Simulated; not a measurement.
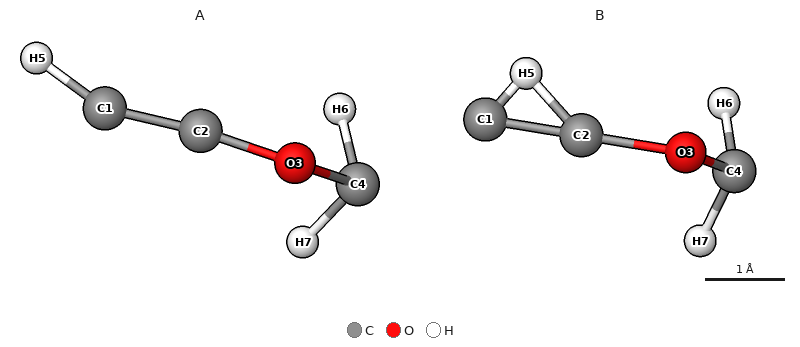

Two geometries of C₃H₃O (charge −1), drawn at one scale. One is the start of a relaxation, the other its converged end. Style: ball-and-stick. Shown at a tilt.

Level of theory: RKS PBE-D4/def2-SVPD. Settings: force threshold 0.03 eV/Å; at most 250 steps.

**Which geometry has the lower energy?**

Structure A is the relaxed one. After 15 accepted moves (18 points after the start) the energy has fallen by 164.1 kcal/mol. Largest force component: 25 eV/Å at the start, 0.014 eV/Å at the end. The line search rejected the trial steps at points 10, 14, 15 of the run, counted from 0. The largest move after the best rigid fit is that of H5, 1.15 Å. By element the largest moves are H 1.15 Å, C 0.36 Å, O 0.18 Å. Near-neighbour distances that change, for instance: C2–H5 1.060 → 2.277 Å, C1–H5 0.780 → 1.079 Å, O3–C4 1.404 → 1.601 Å, C2–O3 1.345 → 1.269 Å. Bonds break, among them: C2–H5 (1.06 → 2.28 Å). Bond angles that change, for instance: C2–C1–H5 58.1° → 156.4°, O3–C4–H6 110.8° → 100.2°, C1–C2–O3 179.3° → 173.1°.

Time and hardware: a run of the calculation behind this (7 atoms in its input) needed 26 s of wall time on 2 threads of Arm Neoverse V1. Launch command: `dft run in.yaml --threads 2 --pin off --events-out ev --progress --plain --max-ram 4352MiB`. The host was shared with other jobs. The program was a development build.
